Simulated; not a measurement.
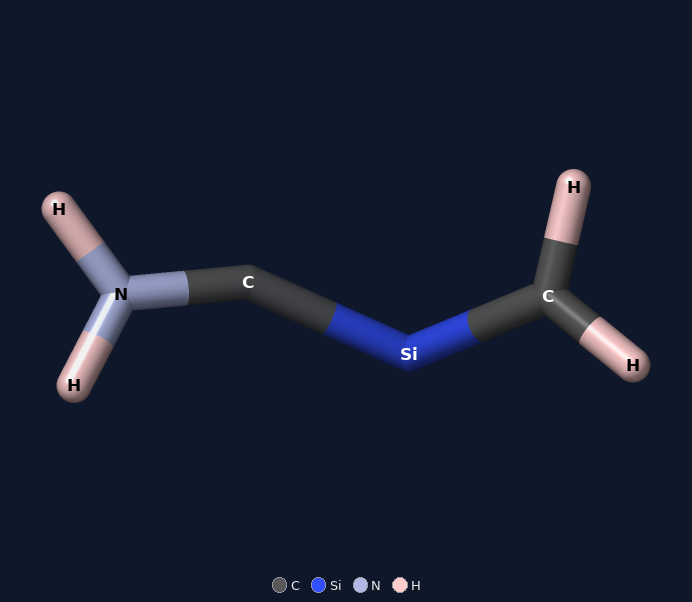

The species has charge +1 and is a spin singlet. The computed structure is the end point of a PBE0-D4/def2-TZVP optimisation. No frequency run is at hand to confirm it as a minimum. Method: RKS PBE0-D4/def2-TZVPP.

### Give the LUMO energy (Kohn–Sham orbital) at this level.

−8.80 eV.

### What is the dispersion correction?

−10.6 kJ/mol.

### Give the HOMO energy (Kohn–Sham orbital) at this level.

−12.35 eV.

Timing: the PBE0-D4/def2-TZVPP run behind this (8 atoms in its input) took 2.2 s (wall time) on 2 threads of AMD EPYC 7R43. The host was shared with other jobs. The program was a development build.
